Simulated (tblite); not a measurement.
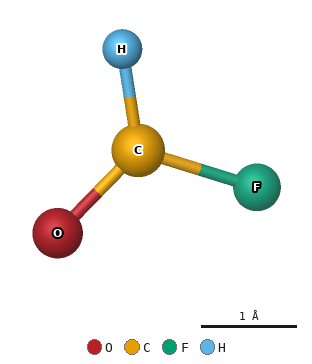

This is the input geometry for a relaxation of CHFO. A ball-and-stick model, seen at a tilt.

Method: GFN2-xTB geometry optimisation, gas phase (tblite 0.8.0).

```xyz
4

O    -0.8706   -0.8610    0.0007
C    -0.0598    0.0472   -0.0111
F     1.2490   -0.3028   -0.0056
H    -0.3084    1.1213   -0.0069
```

Q: Where does the relaxation end?

A: The energy falls by 15.6 kJ/mol in 9 geometry steps. The atom that moves furthest after the best rigid fit is H4 (0.069 Å). Largest moves by element: H 0.069 Å, F 0.067 Å, C 0.051 Å, O 0.016 Å. Some distances before and after: O1–C2 1.218 → 1.171 Å, C2–F3 1.355 → 1.341 Å, C2–H4 1.103 → 1.098 Å. Among the angles between lasting bonds that change: F3–C2–H4 118.0° → 108.7°, O1–C2–F3 116.8° → 122.3°, O1–C2–H4 125.2° → 129.0°.

Final geometry:

```xyz
4

O    -0.8845   -0.8543   -0.0013
C    -0.0888    0.0053   -0.0056
F     1.2298   -0.2384   -0.0072
H    -0.2463    1.0921   -0.0088
```

After the run, drawn alike:

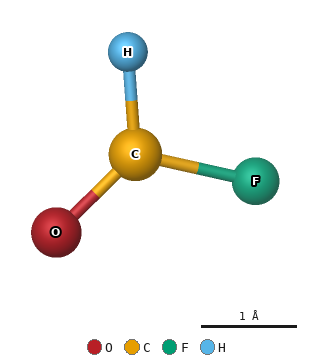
